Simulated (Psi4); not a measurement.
# Single-point calculation, with input and output: SiH2F (charge −1)

- system: SiH2F, charge −1, SMILES F[SiH2-]
- method: MP2/def2-TZVPPD, RHF, ZORA (Psi4 1.11)

The geometry comes from this level: GFN2-xTB.

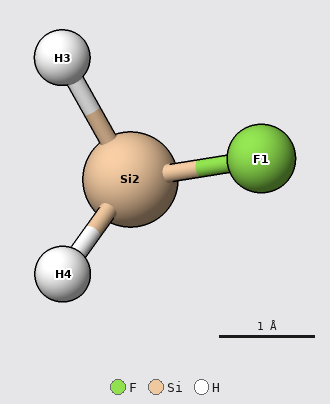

*The structure as given in the input (ball-and-stick view, seen at a tilt; atoms are numbered from 1 in the order of the input).*

## Results in brief

- outcome: converged
- total energy: −391.053614 hartree
- SCF energy: −390.659312 hartree
- MP2 energy: −391.053614 hartree
- correlation energy: −0.394303 hartree
- basis functions: 122
- HOMO of the SCF reference: −1.85 eV
- LUMO of the SCF reference: 6.02 eV
- hardware: 1 thread of Intel Xeon (Granite Rapids), 64 GiB of memory available, shared host
- wall time: 17 s
- peak memory: 0.74 GiB

## Input (fh2si.json)
```
{
 "schema_name": "qcschema_input",
 "schema_version": 1,
 "molecule": {
  "schema_name": "qcschema_molecule",
  "schema_version": 2,
  "symbols": ["F", "Si", "H", "H"],
  "geometry": [2.31345941, 1.30551729, -0.72540917, -0.21544768, -0.73999785, -0.83161178, -2.24000576, 1.2440634, -0.27075996, 0.14199402, -1.80958284, 1.827762],
  "molecular_charge": -1,
  "molecular_multiplicity": 1
 },
 "driver": "energy",
 "model": {
  "method": "mp2",
  "basis": "def2-TZVPPD"
 },
 "keywords": {
  "scf_type": "pk",
  "freeze_core": true,
  "mp2_type": "df",
  "relativistic": "zora"
 }
}
```

Run as:
```bash
psi4 --qcschema fh2si.json -n 1 --memory 1600MB
```

## The program's output
```
Psi4 1.11 release

Relativistic analytic gradients are not implemented yet, re-routing to finite differences.

   => Loading Basis Set <=

    Name: DEF2-TZVPPD
    Role: ORBITAL
    Keyword: BASIS

         ---------------------------------------------------------
                                   SCF
                              RHF Reference
                        1 Threads,   1525 MiB Core
         ---------------------------------------------------------

  ==> Geometry <==

    Molecular point group: c1
    Full point group: C1

    Geometry (in Bohr), charge = -1, multiplicity = 1:

       Center              X                  Y                   Z               Mass
    ------------   -----------------  -----------------  -----------------  -----------------
         F            1.582507669884     1.233464563245    -0.001227451542    18.998403162730
         SI          -0.946399420116    -0.812050576755    -0.107430061542    27.976926534650
         H           -2.970957500116     1.172010673245     0.453421758458     1.007825032230
         H           -0.588957720116    -1.881635566755     2.551943718458     1.007825032230

  Running in c1 symmetry.

  Rotational constants: A =      3.74632  B =      0.45778  C =      0.44596 [cm^-1]
  Rotational constants: A = 112311.71080  B =  13723.83199  C =  13369.49929 [MHz]
  Nuclear repulsion =   52.569450698594501

  Charge       = -1
  Multiplicity = 1
  Electrons    = 26
  Nalpha       = 13
  Nbeta        = 13

  ==> Algorithm <==

  SCF Algorithm Type is PK.
  DIIS enabled.
  MOM disabled.
  Fractional occupation disabled.
  Guess Type is SAD.
  Energy threshold   = 1.00e-08
  Density threshold  = 1.00e-08
  Integral threshold = 1.00e-12

  ==> Primary Basis <==

  Basis Set: DEF2-TZVPPD
    Blend: DEF2-TZVPPD
    Number of shells: 44
    Number of basis functions: 122
    Number of Cartesian functions: 137
    Spherical Harmonics?: true
    Max angular momentum: 3

  ==> Integral Setup <==

  Using in-core PK algorithm.
   Calculation information:
      Number of atoms:                   4
      Number of AO shells:              44
      Number of primitives:             70
      Number of atomic orbitals:       137
      Number of basis functions:       122

      Integral cutoff                 1.00e-12
      Number of threads:                 1

  Performing in-core PK
  Using 56302512 doubles for integral storage.
  We computed 478830 shell quartets total.
  Whereas there are 490545 unique shell quartets.

  ==> DiskJK: Disk-Based J/K Matrices <==

    J tasked:                  Yes
    K tasked:                  Yes
    wK tasked:                  No
    Memory [MiB]:             1144
    Schwarz Cutoff:          1E-12

 OEINTS: Using relativistic (ZORA) kinetic integrals.

        ____  ____  ___  ___
       /_  / / __ \/ _ \/ _ |
        / /_/ /_/ / , _/ __ |
       /___/\____/_/|_/_/ |_|
      ========================

  ==> ZORA Details <==
    Total number of grid points: 985787
    Total number of batches: 6595
    Using 1 thread(s)

  Minimum eigenvalue in the overlap matrix is 5.9571127243E-04.
  Reciprocal condition number of the overlap matrix is 8.9176282809E-05.
    Using symmetric orthogonalization.

  ==> Pre-Iterations <==

  SCF Guess: Superposition of Atomic Densities via on-the-fly atomic UHF (no occupation information).

   -------------------------
    Irrep   Nso     Nmo
   -------------------------
     A        122     122
   -------------------------
    Total     122     122
   -------------------------

  ==> Iterations <==

                        Total Energy        Delta E     RMS |[F,P]|

   @RHF iter SAD:  -389.79581200428657   -3.89796e+02   0.00000e+00
   @RHF iter   1:  -390.59069418292546   -7.94882e-01   3.24104e-03 ADIIS/DIIS
   @RHF iter   2:  -390.63965724973366   -4.89631e-02   2.17843e-03 ADIIS/DIIS
   @RHF iter   3:  -390.65835037975717   -1.86931e-02   2.48603e-04 ADIIS/DIIS
   @RHF iter   4:  -390.65913449975005   -7.84120e-04   8.17085e-05 DIIS
   @RHF iter   5:  -390.65929564857993   -1.61149e-04   1.90025e-05 DIIS
   @RHF iter   6:  -390.65931009335003   -1.44448e-05   5.20080e-06 DIIS
   @RHF iter   7:  -390.65931144511802   -1.35177e-06   1.19805e-06 DIIS
   @RHF iter   8:  -390.65931151444858   -6.93306e-08   3.34460e-07 DIIS
   @RHF iter   9:  -390.65931152102723   -6.57866e-09   1.01358e-07 DIIS
   @RHF iter  10:  -390.65931152157333   -5.46095e-10   2.68588e-08 DIIS
   @RHF iter  11:  -390.65931152160948   -3.61524e-11   6.80476e-09 DIIS
  Energy and wave function converged.

  ==> Post-Iterations <==

    Orbital Energies [Eh]
    ---------------------

    Doubly Occupied:

       1A    -68.907273     2A    -26.080195     3A     -5.925372
       4A     -4.005592     5A     -4.005010     6A     -4.004316
       7A     -1.319487     8A     -0.504658     9A     -0.410633
      10A     -0.409575    11A     -0.355684    12A     -0.231132
      13A     -0.068151

    Virtual:

      14A      0.221202    15A      0.256439    16A      0.286116
      17A      0.287314    18A      0.307598    19A      0.309882
      20A      0.321826    21A      0.330739    22A      0.333348
      23A      0.387398    24A      0.391765    25A      0.419285
      26A      0.453810    27A      0.467154    28A      0.509208
      29A      0.517788    30A      0.528739    31A      0.547966
      32A      0.575274    33A      0.613396    34A      0.670139
      35A      0.700115    36A      0.731895    37A      0.738757
      38A      0.762878    39A      0.767017    40A      0.782689
      41A      0.857740    42A      0.897057    43A      0.911376
      44A      0.940322    45A      0.956038    46A      0.972676
      47A      1.046282    48A      1.062962    49A      1.253456
      50A      1.265230    51A      1.312992    52A      1.341285
      53A      1.361058    54A      1.398656    55A      1.420288
      56A      1.432325    57A      1.484923    58A      1.507525
      59A      1.516299    60A      1.547033    61A      1.576154
      62A      1.670969    63A      1.764043    64A      1.778686
      65A      1.819085    66A      1.821635    67A      1.859973
      68A      1.915031    69A      1.990799    70A      1.997102
      71A      2.048748    72A      2.202483    73A      2.205534
      74A      2.788435    75A      2.831273    76A      2.937002
      77A      2.956155    78A      3.216659    79A      3.331860
      80A      3.379237    81A      3.721259    82A      3.793016
      83A      3.824567    84A      3.901506    85A      4.030096
      86A      4.061871    87A      4.074232    88A      4.080206
      89A      4.152268    90A      4.171643    91A      4.271876
      92A      4.335439    93A      4.418029    94A      4.510793
      95A      4.580756    96A      4.584312    97A      4.643706
      98A      4.773208    99A      5.023635   100A      5.046120
     101A      5.195476   102A      5.230459   103A      5.338493
     104A      5.868264   105A      5.897626   106A      7.053321
     107A      7.213531   108A      7.494262   109A      7.646314
     110A      7.646503   111A      7.655848   112A      7.692321
     113A      7.759426   114A      7.766705   115A      8.008555
     116A      9.309329   117A      9.338674   118A      9.437396
     119A      9.455075   120A      9.742967   121A     12.424174
     122A     58.726686

    Final Occupation by Irrep:
              A
    DOCC [    13 ]
    NA   [    13 ]
    NB   [    13 ]

  @RHF Final Energy:  -390.65931152160948

   => Energetics <=

    Nuclear Repulsion Energy =             52.5694506985945011
    One-Electron Energy =                -654.0033696768117579
    Two-Electron Energy =                 210.7746074566077255
    Total Energy =                       -390.6593115216094816

Computation Completed

Properties will be evaluated at   0.000000,   0.000000,   0.000000 [a0]

Properties computed using the SCF density matrix

 Multipole Moments:

 ------------------------------------------------------------------------------------
     Multipole            Electronic (a.u.)      Nuclear  (a.u.)        Total (a.u.)
 ------------------------------------------------------------------------------------

 L = 1.  Multiply by 2.5417464519 to convert [e a0] to [Debye]
 Dipole X            :          3.0327287           -2.5669381            0.4657907
 Dipole Y            :          1.5101398           -0.9771519            0.5329879
 Dipole Z            :         -1.2421477            1.4902976            0.2481499
 Magnitude           :                                                    0.7500769

 ------------------------------------------------------------------------------------

	total time  =         16 seconds =       0.27 minutes

  //>>>>>>>>>>>>>>>>>>>>>>>>>>>>>>>>>>>//
  //               DFMP2               //
  //<<<<<<<<<<<<<<<<<<<<<<<<<<<<<<<<<<<//

   => Loading Basis Set <=

    Name: (DEF2-TZVPPD AUX)
    Role: RIFIT
    Keyword: DF_BASIS_MP2

	 --------------------------------------------------------
	                          DF-MP2
	      2nd-Order Density-Fitted Moller-Plesset Theory
	              RMP2 Wavefunction,   1 Threads

	 --------------------------------------------------------

   => Auxiliary Basis Set <=

  Basis Set: (DEF2-TZVPPD AUX)
    Blend: DEF2-TZVPPD-RI
    Number of shells: 89
    Number of basis functions: 309
    Number of Cartesian functions: 382
    Spherical Harmonics?: true
    Max angular momentum: 4

	 --------------------------------------------------------
	                 NBF =   122, NAUX =   309
	 --------------------------------------------------------
	   CLASS    FOCC     OCC    AOCC    AVIR     VIR    FVIR
	   PAIRS       6      13       7     109     109       0
	 --------------------------------------------------------

	-----------------------------------------------------------
	 ==================> DF-MP2 Energies <====================
	-----------------------------------------------------------
	 Reference Energy          =    -390.6593115216094816 [Eh]
	 Singles Energy            =      -0.0000000000000000 [Eh]
	 Same-Spin Energy          =      -0.0897576227582242 [Eh]
	 Opposite-Spin Energy      =      -0.3045451012589974 [Eh]
	 Correlation Energy        =      -0.3943027240172216 [Eh]
	 Total Energy              =    -391.0536142456267044 [Eh]
	-----------------------------------------------------------
	 ================> DF-SCS-MP2 Energies <==================
	-----------------------------------------------------------
	 SCS Same-Spin Scale       =       0.3333333333333333 [-]
	 SCS Opposite-Spin Scale   =       1.2000000000000000 [-]
	 SCS Same-Spin Energy      =      -0.0299192075860747 [Eh]
	 SCS Opposite-Spin Energy  =      -0.3654541215107968 [Eh]
	 SCS Correlation Energy    =      -0.3953733290968716 [Eh]
	 SCS Total Energy          =    -391.0546848507063373 [Eh]
	-----------------------------------------------------------

	total time  =          1 seconds =       0.02 minutes

    Psi4 run time: 0:00:16.13
```

## File result.json
```
{
 "driver": "energy",
 "model": {
  "method": "mp2",
  "basis": "def2-TZVPPD"
 },
 "success": true,
 "return_result": -391.0536142456267,
 "properties": {
  "calcinfo_nbasis": 122,
  "calcinfo_nmo": 122,
  "calcinfo_nalpha": 13,
  "calcinfo_nbeta": 13,
  "calcinfo_natom": 4,
  "nuclear_repulsion_energy": 52.5694506985945,
  "return_energy": -391.0536142456267,
  "scf_one_electron_energy": -654.0033696768118,
  "scf_two_electron_energy": 210.77460745660773,
  "scf_dipole_moment": [0.46579065524421814, 0.5329878757670021, 0.2481498681570855],
  "scf_total_energy": -390.6593115216095,
  "scf_iterations": 11,
  "mp2_same_spin_correlation_energy": -0.08975762275822424,
  "mp2_opposite_spin_correlation_energy": -0.30454510125899736,
  "mp2_singles_energy": -1.3544629024531008e-26,
  "mp2_doubles_energy": -0.3943027240172216,
  "mp2_correlation_energy": -0.3943027240172216,
  "mp2_total_energy": -391.0536142456267
 }
}
```

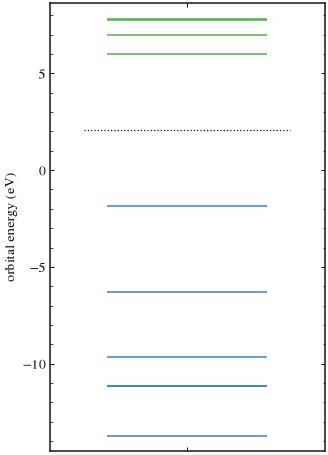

*Orbital energies near the frontier (SCF reference); the dotted line parts filled from empty levels, and levels within 0.02 eV of each other stand side by side.*

Highest filled −1.85 eV, lowest empty 6.02 eV, 7.87 eV apart.
